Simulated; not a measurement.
# I(V) of Zr(0001) / 4.25 Å vacuum / Zr(0001), part 2 of 2

How does Zr(0001) / 4.25 Å vacuum / Zr(0001) conduct as the bias rises, and where does the voltage fall?

unnamed code; plane-wave DFT, PBE, PAW files; density and current solved under bias between two reservoirs (Landauer), atoms on ideal sites; PAW set soft_1.

So far: The structure; The bias sweep.

### 2. The bias sweep (continued)

Open channels of the leads at 0 V, zone mean against energy, zero at the Fermi level:

| energy (eV) | channels left | channels right |
| --- | --- | --- |
| -0.288 | 0.383 | 0.383 |
| -0.252 | 0.412 | 0.412 |
| -0.216 | 0.502 | 0.502 |
| -0.180 | 0.495 | 0.495 |
| -0.144 | 0.495 | 0.495 |
| -0.108 | 0.585 | 0.585 |
| -0.072 | 0.57 | 0.57 |
| -0.036 | 0.51 | 0.51 |
| 0.000 | 0.675 | 0.675 |
| 0.036 | 0.71 | 0.71 |
| 0.072 | 0.828 | 0.828 |
| 0.108 | 0.935 | 0.935 |
| 0.144 | 0.98 | 0.98 |
| 0.180 | 1.19 | 1.19 |
| 0.216 | 1.32 | 1.32 |
| 0.252 | 1.22 | 1.22 |
| 0.288 | 1.15 | 1.15 |

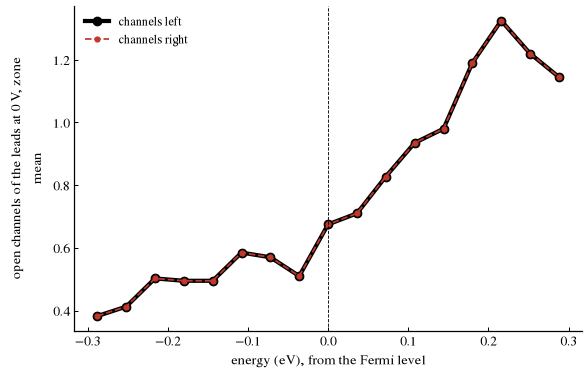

Open channels of the leads at 0 V, zone mean, plotted against energy.

The Hartree potential energy less that at 0 V, planar mean (0.3 V) oscillates, so the rows of the table below give means over windows of 10 Å about each position, cut where the curve ends. Its maxima inside the range that stand out by 2 % of the span (Å: eV): 5.5: 0.158, 33.1: -0.0164, 35.1: -0.0672. Its minima: 31.6: -0.0651, 34.5: -0.0756, 59.0: -0.151.

The Hartree potential energy less that at 0 V, planar mean by z; means over each step:

| z (Å) | 0.3 V (eV) | 0.6 V (eV) | 1 V (eV) | 1.5 V (eV) | 2 V (eV) |
| --- | --- | --- | --- | --- | --- |
| 0 | 0.0825 | 0.165 | 0.261 | 0.382 | 0.526 |
| 10 | 0.152 | 0.305 | 0.492 | 0.724 | 0.981 |
| 20 | 0.129 | 0.268 | 0.434 | 0.632 | 0.868 |
| 30 | 0.0222 | 0.0536 | 0.134 | 0.210 | 0.253 |
| 40 | -0.100 | -0.215 | -0.338 | -0.465 | -0.666 |
| 50 | -0.138 | -0.280 | -0.482 | -0.727 | -0.961 |
| 60 | -0.113 | -0.227 | -0.392 | -0.598 | -0.783 |

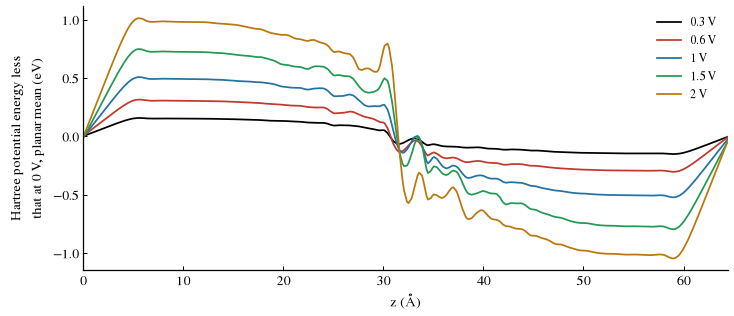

Hartree potential energy less that at 0 V, planar mean, plotted against z.

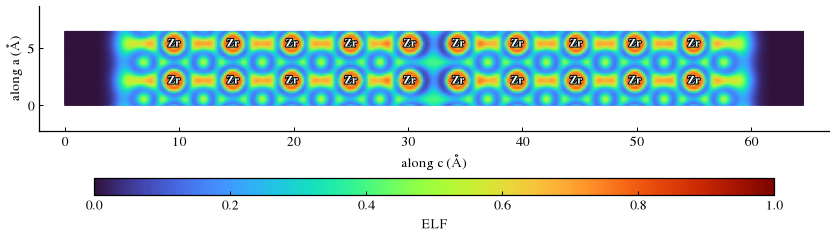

ELF in the ca plane at fractional y = 0.333, with atoms of Zr within 0.2 Å of it. It is the smooth field of the valence electrons, not physical close to the nuclei.

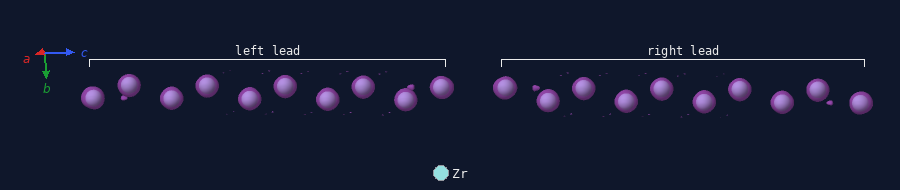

Surface of ELF = 0.73.

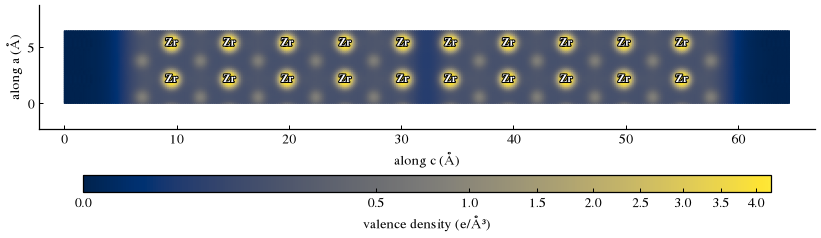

Valence density in the ca plane at fractional y = 0.333, with atoms of Zr within 0.2 Å of it. It is the smooth field of the valence electrons, not physical close to the nuclei. The colour scale is stretched toward low values.

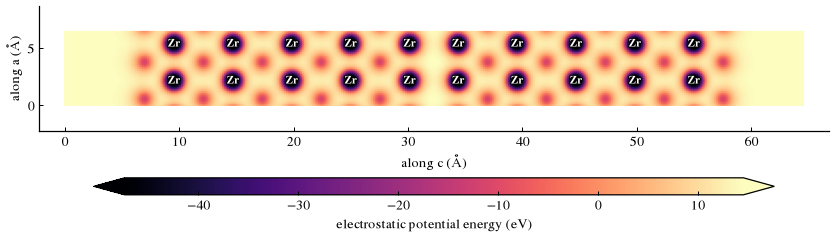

Electrostatic potential energy in the ca plane at fractional y = 0.333, with atoms of Zr within 0.2 Å of it. With pseudopotentials it is smooth inside the atoms' cores, unlike the true potential.

The biased cycles converged, and the potential of a lead differs from one period to the next by at most 281 meV, more than the few hundredths of an eV wanted.

By hand: at 2 V the transmission averages 0.117 per spin between −V/2 and V/2, so I ≈ G0 T V = 7.748×10⁻⁵ S × 0.117 × 2 V = 1.8e-5 A, against 1.8e-5 A from the program's sum.

### 3. Slope of the curve

This step: plane-wave DFT, PBE, PAW files; density and current solved under bias between two reservoirs (Landauer), differences of the sweep; PAW set soft_1.

Table of dI/dV by differences by bias:

| bias (V) | dI/dV by differences (G0 a cell) |
| --- | --- |
| 0.150 | 0.105 |
| 0.450 | 0.0306 |
| 0.800 | 0.129 |
| 1.250 | 0.174 |
| 1.750 | 0.109 |

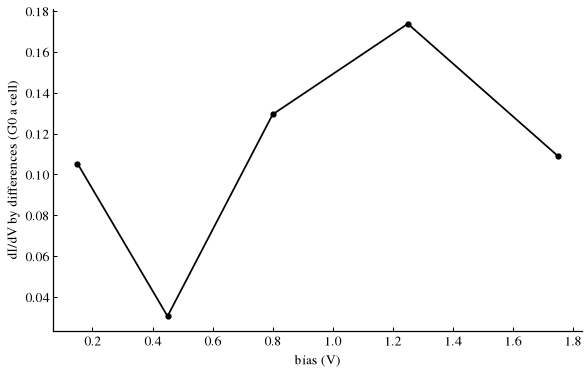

dI/dV by differences against bias.

### 4. Outcome

- conductance at 0 V: 1.5e14 S/m²
- current density at 0.3 V: 2.71e13 A/m²
- current density at 0.6 V: 3.49e13 A/m²
- current density at 1 V: 7.92e13 A/m²
- current density at 1.5 V: 1.54e14 A/m²
- current density at 2 V: 2.00e14 A/m²
- voltage drop at 2 V: 1.58 V

In words: The junction passes 2.0e14 A/m² at 2 V and has a conductance of 1.5e14 S/m² at 0 V. With 0.17 G0 per surface cell the junction lies between tunnelling and contact. 79.2 % of the bias falls between the cuts in the two leads at 2 V, the rest at the reservoirs. I/V changes by a factor of 1.1 from 0.3 to 2 V: the curve is uneven, with I/V off by more between them. I/V reads 1, 0.65, 0.88, 1.1 and 1.1 of its value at 0.3 V along the sweep, and the conductance at 0 V is 1.7 of it. The conductance at 0 V is 1.7 times I/V at 0.3 V: the 0 V transmission averaged over ±0.15 eV is 0.19; the step from there to 0.11 is the change of the transmission under bias. At such a bias the atoms are still frozen at their places and the functional is that of the ground state; both are approximations. The leads' potential fails to repeat by up to 281 meV, more than the few hundredths of an eV wanted. The program's estimate of what unresolved edges and levels may hide is 0.22 times the current at worst; it passes a fifth at 1.5 V, so those currents, and ratios taken from them, are uncertain by as much. On every other k-point the current differs by up to 42 % (at 0.6 V), so the mesh isn't converged. 1 further run is left out: refused by the program, or repeats without effect or without named leads.

Measured cost of a run of the study that this comes from (SCF and current under bias, PBE, Zr, 20 atoms, k-mesh 7×7×1, cutoff 420 eV): 30 min on 4 threads of Arm Neoverse V1, shared host.

[Hosts, paths, dates, database ids (printed as entryN), source tags and the programs' standing remarks are cut or masked in the printed files.]
